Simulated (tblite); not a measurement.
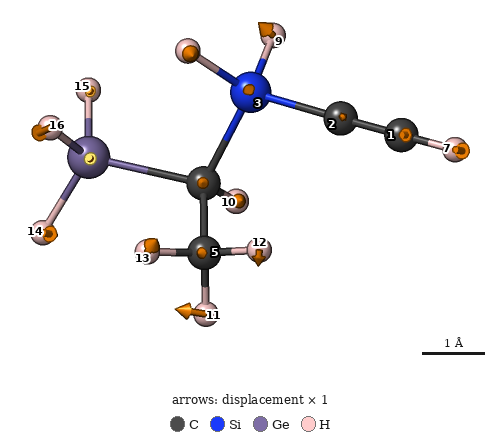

This is a relaxation of C$_{4}$H$_{10}$GeSi. The starting structure is drawn; orange arrows show the displacements, at their true length. The two geometries are superimposed by the best rigid fit.

Style: ball-and-stick. Shown at a tilt.

Computed with GFN2-xTB geometry optimisation, gas phase (tblite). 

> Atoms of which element are displaced furthest, and by how much?

Hydrogen: up to 0.64 Å, against 0.31 Å for carbon.

> What did the optimiser do to the structure, and how much energy did it gain?

The atom that moves furthest after the best rigid fit is an H atom (0.64 Å). By element the largest moves are H 0.64 Å, C 0.31 Å, Ge 0.26 Å, Si 0.23 Å. Near-neighbour distances that change, for instance: Ge–H 1.565 → 1.498 Å, C–Si 1.787 → 1.852 Å, C–Si 1.856 → 1.909 Å, Ge–H 1.538 → 1.502 Å. Bond angles that change, for instance: C–Ge–H 106.2° → 112.7°, H–Ge–H 112.9° → 106.9°, C–Si–C 112.0° → 106.3°. Among other motions, groups turn about C–C by about 30°. The energy falls by 0.434 eV in 107 geometry steps.

Time and hardware: the GFN2-xTB geometry optimisation behind this (16 atoms in its input) needed 0.74 s (wall time) on one thread of Arm Neoverse V1, with a peak memory of 0.18 GiB. The host was shared, so the time is rough.
